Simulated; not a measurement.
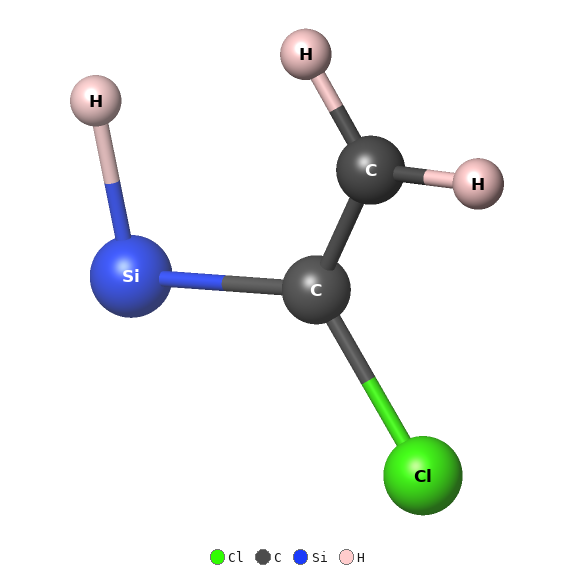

The computed structure is the end point of a PBE0-D4/def2-TZVP optimisation. No frequency run is at hand to confirm it as a minimum. Level of theory: RHF-CCSD(T), frozen core/def2-TZVPP.

Q: Give the T1 diagnostic at this level.

A: 0.013.

Cost: the CCSD(T)/def2-TZVPP run behind this (7 atoms in its input) took 78 s of wall time on 2 threads of Arm Neoverse N1. The host was shared, and the program was a development build.
